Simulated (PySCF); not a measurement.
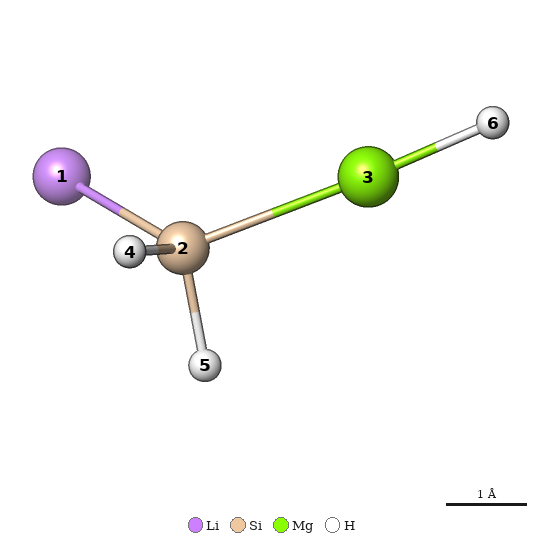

Orthographic view with a scale bar. Computed geometry: PBE0-D4/def2-TZVP optimisation. No frequency run is at hand to confirm it as a minimum.

Give an XYZ file in the frame of the picture: x to the right, y up, z towards the viewer, origin at the mean of the atomic positions.

```xyz
6
H3LiMgSi
Li  -2.23   0.59  -1.84
Si  -0.72  -0.31  -0.15
Mg   1.60   0.58   0.43
H   -1.38  -0.35   1.21
H   -0.44  -1.77  -0.39
H    3.16   1.26   0.74
```

Timing: the PBE0-D4/def2-TZVP run behind this (6 atoms in its input) needed 32 s of wall time on 2 threads of AMD EPYC 7B13. The host was shared with other jobs.
